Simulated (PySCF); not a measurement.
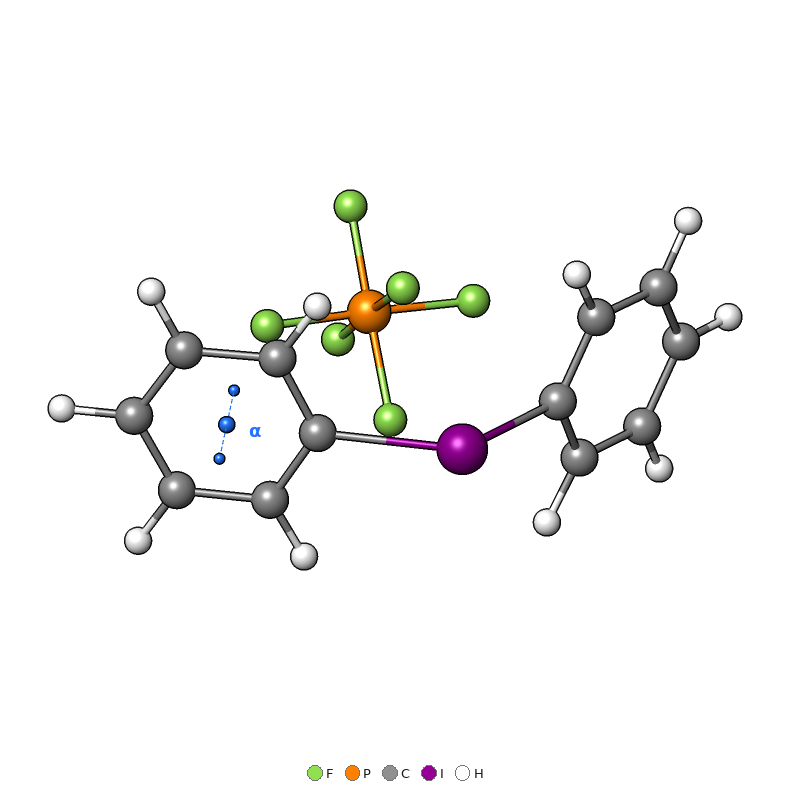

The small points mark where nucleus-independent chemical shifts (NICS) were computed: at the centre of each lettered ring and 1 Å above and below it. The computed structure is the end point of a GFN2-xTB optimisation. No frequency run is at hand to confirm it as a minimum. Level of theory: GIAO KT3/pcSseg-1 (def2-SVP on I) NMR shielding, non-relativistic, gas phase, but for def2 core potentials on I (PySCF 2.14.0).

Give NICS(0), NICS(1) and the out-of-plane component NICS(1)zz for each ring (means of the two sides).

```json
{"ring": "α", "members": "C6", "NICS(0)": "−10.0", "NICS(1)": "−10.5", "NICS(1)zz": "−29.2"}
```

Values in ppm.

Question. What do the values say about the ring currents?

Answer. Ring α: diatropic, as in an aromatic ring. NICS is one index among several.

The geometry is semi-empirical. Around I, P such bond lengths and angles can be off by a tenth of an ångström or more and by several degrees, and values that hang on the shape move with them.

Run time: the KT3/pcSseg-1 I:def2-SVP NMR shielding run behind this (30 atoms in its input) needed 44 s (wall time) on 2 threads of Arm Neoverse N1, with a peak memory of 1.2 GiB. The host was shared with other jobs, which can slow a run.
